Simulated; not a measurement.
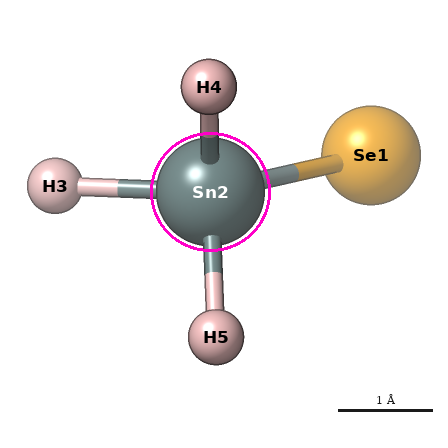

Orthographic view. Distant atoms are faded towards the background colour. Charge −1, singlet. Computed geometry: PBE0-D4/def2-TZVPD optimisation. No frequency run is at hand to confirm it as a minimum.

Q: Which atoms are bonded to the circled atom?

A: The circled atom is Sn2; it is bonded to Se1, H3, H4, H5.

Q: Which atom is nearest the viewer?

A: H4, 1.4 Å in front of the mean position.

Q: Which atom is farthest from the viewer?

A: Se1, 1.7 Å behind the mean position.

Cost: the PBE0-D4/def2-TZVPD run behind this (5 atoms in its input) took 19 s on 2 threads of Arm Neoverse V2. The host was shared, so the time is rough. The program was a development build.
